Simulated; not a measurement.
System: Fe₃Ge₂, space group P4mm (No. 99), 5 atoms in the cell.

Space group P4mm (No. 99). a = 3.843 Å, b = 3.843 Å, c = 5.243 Å, α = 90.00°, β = 90.00°, γ = 90.00°
```csv
atom,site,symmetry,x,y,z
Fe,2c,2mm.,0.5000,0.0000,0.4328
Fe,1a,4mm,0.0000,0.0000,0.6900
Ge,2c,2mm.,0.5000,0.0000,0.9696
```

Method: DFT PBE, scalar-relativistic, plane waves, PAW, spin-polarised, 10×10×8 k mesh, 420 eV cutoff.

Predict the main features of the band structure and density of states. The path is Γ–X–M–Γ–Z–R–A–Z|X–R|M–A.

A metal: bands cross the Fermi level along this path. Bands cross the Fermi level on every line of the path. At Γ the nearest levels lie 0.14 eV below and 0.26 eV above the Fermi level. The density of states at the Fermi level is about 5.3 per eV and cell (mean within 0.25 eV), or 1.1 per atom.

The structure is an invented one, so it need not be a known or stable phase.

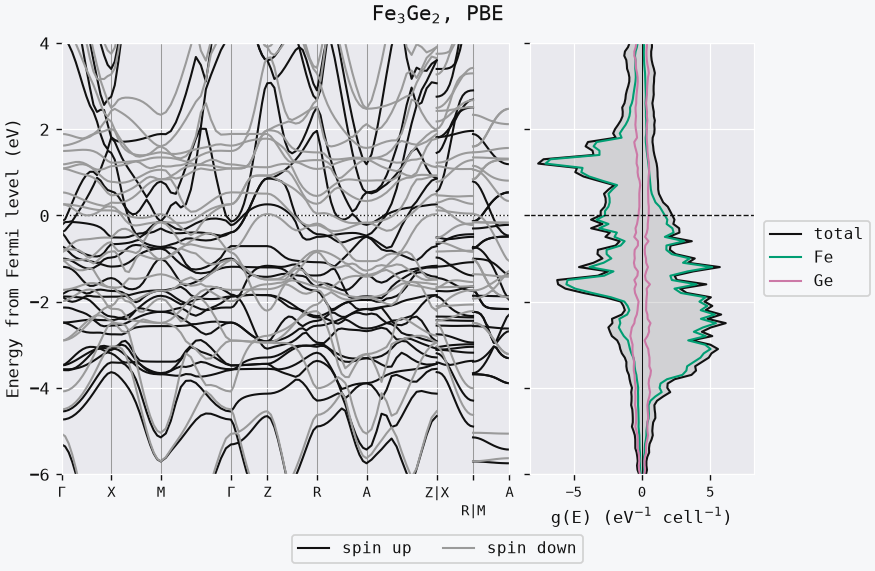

Band structure and density of states. Energies are counted from the Fermi level. The partial curves are projected on Löwdin-orthogonalised atomic shells. Spin-down states are drawn negative.

Cost: the run behind this (5 atoms in its input, 2 SCF iterations) needed 3.9 min (wall time) on one thread of Intel Xeon Platinum 8375C (Ice Lake), with a peak memory of 0.85 GiB. Command: `dft run input.yaml --threads 1 --pin off --max-ram 2560MiB --backend cpu --events-out ev --progress --plain --runs-dir out`. The host was shared, and the program was a development build.
